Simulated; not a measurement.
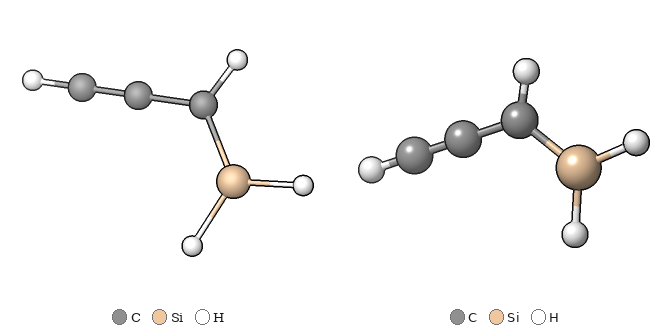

The picture comes from a calculation with the program.

The same structure drawn twice, from different directions.

**Count the atoms of each element.**

C3H4Si, 8 atoms: 3 carbon, 4 hydrogen and 1 silicon.

**Give the symmetry (Schoenflies symbol).**

Cs.

**How many bonds of each kind are drawn?**

2 C–C, 2 C–H, 2 Si–H, 1 C–Si. Sticks follow a distance rule.

**How many atoms are distinct by symmetry?**

8: 1 C, 1 C, 1 C, 1 Si, 1 H, 1 H, 1 H, 1 H.

Run time: the PBE0-D4/def2-TZVP run behind this (8 atoms in its input) took 27 s on 2 threads of Arm Neoverse V2. The host was shared, so the time is rough. The program was a development build.
